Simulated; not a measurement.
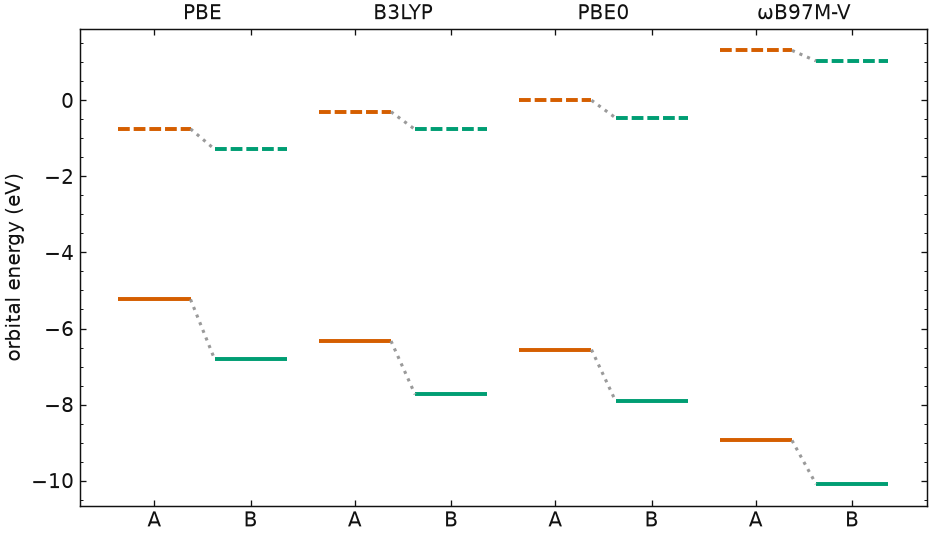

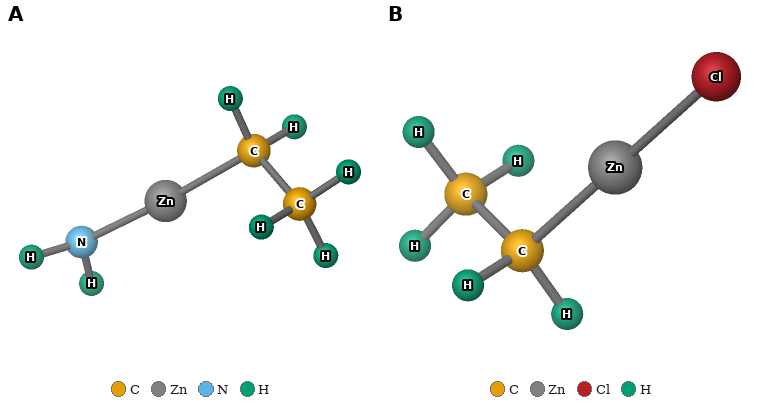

One change: A, C₂H₇NZn (SMILES C[CH2][Zn][NH2]), becomes B, C₂H₅ClZn (SMILES C[CH2][Zn][Cl]). NH₂ on Zn is replaced by Cl. HOMO (solid) and LUMO (dashed) computed in def2-TZVPP at PBE0-D4/def2-TZVP geometries, both minima by their frequencies, gas phase. Empty levels above zero depend strongly on the basis.

> What does the change do to HOMO and LUMO?

PBE: the HOMO falls by 1.57 eV, the LUMO falls by 0.53 eV, and the separation goes from 4.48 to 5.52 eV. B3LYP: the HOMO falls by 1.40 eV, the LUMO falls by 0.47 eV, and the separation goes from 6.03 to 6.97 eV. PBE0: the HOMO falls by 1.35 eV, the LUMO falls by 0.46 eV, and the separation goes from 6.56 to 7.45 eV. ωB97M-V: the HOMO falls by 1.15 eV, the LUMO falls by 0.28 eV, and the separation goes from 10.26 to 11.13 eV.

> Do the functionals agree on the effect?

They agree on the direction for both levels; the HOMO shift lies between −1.57 and −1.15 eV and the LUMO shift between −0.53 and −0.28 eV, while the separations themselves differ by up to 5.8 eV between functionals.

Known limits of this run: one conformer of each flexible molecule.
